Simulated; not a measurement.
```sh
dft run in.yaml --threads 4 --pin off --events-out ev --progress --plain --max-ram 9574MiB
```

```yaml
crystal:
  periodic: [false, false, false]
  atoms:
    - {symbol: Ge, position_ang: [0.015269, -0.168696, 1.448415]}
    - {symbol: H, position_ang: [-0.150217, -0.925031, 2.773117]}
    - {symbol: H, position_ang: [1.474523, 0.279777, 1.294810]}
    - {symbol: H, position_ang: [-0.900767, 1.062159, 1.444801]}
    - {symbol: H, position_ang: [-0.362113, -1.090648, 0.281371]}
basis:
  gaussian: {orbitals: "def2-TZVPPD.json"}
hamiltonian: {xc: r2scan, dispersion: d4}
```

What structure does this define?

The molecule is GeH4. This geometry has Td symmetry. Coordination: 1 Ge tetrahedral.

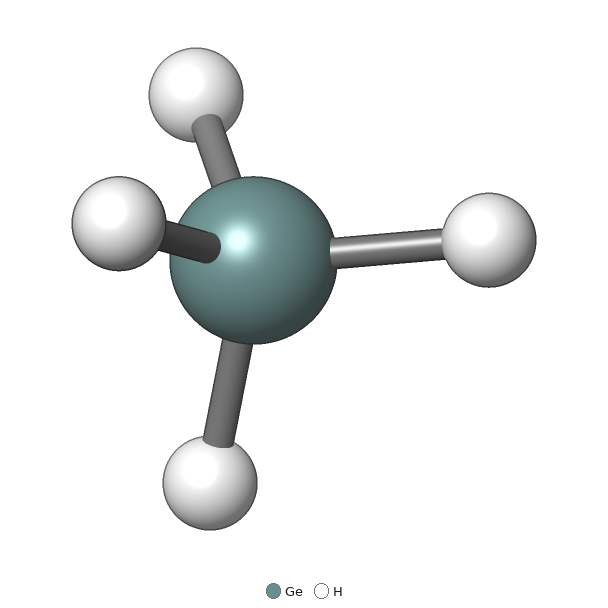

The r2SCAN-D4/def2-TZVPPD run behind this (5 atoms in its input) took 0.95 s (wall time) on 4 threads of Arm Neoverse V2. The host was shared with other jobs. The program was a development build.
